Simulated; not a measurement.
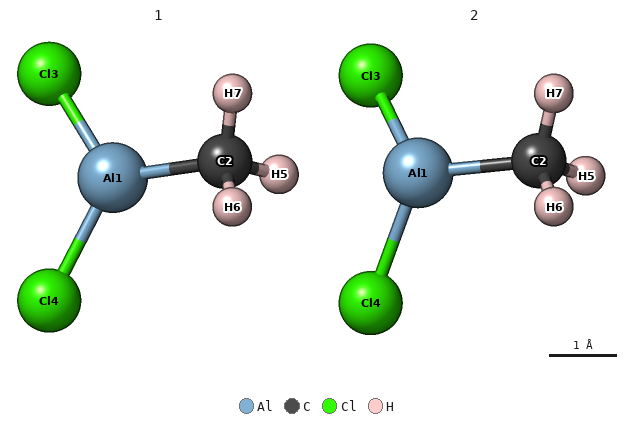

Two geometries of CH₃AlCl₂, drawn at one scale. One is the start of a relaxation, the other its converged end. A ball-and-stick model, seen at a tilt.

Computed with an electronic-structure code, RKS PBE0-D4/def2-TZVP. Set-up: force threshold 0.005 eV/Å; at most 200 steps.

Which of the two is the end point?

Answer. Structure 1 is the relaxed one. It is one of the separated reactants of a reaction. Al1 moves most after the best rigid fit: 0.31 Å. Largest moves by element: Al 0.31 Å, H 0.16 Å, Cl 0.14 Å, C 0.04 Å. Near-neighbour distances that change, for instance: Al1–Cl3 2.134 → 2.090 Å, Al1–C2 1.948 → 1.928 Å. Bond angles that change, for instance: C2–Al1–Cl3 117.8° → 121.8°, Cl3–Al1–Cl4 113.4° → 116.5°. Over 5 accepted moves (6 points after the start) the energy falls by 6.18 kcal/mol. Largest force component: 1.3 eV/Å at the start, 0.0037 eV/Å at the end. The line search rejected the trial step at point 4 of the run.

Run time: the PBE0-D4/def2-TZVP relaxation behind this (7 atoms in its input) took 20 s of wall time on 8 threads of Intel Xeon at 2.5 GHz. Command: `dft run in.yaml --threads 8 --pin off --events-out ev --progress --plain --max-ram 19148MiB`. The host was shared, so the time is rough. The program was a development build.
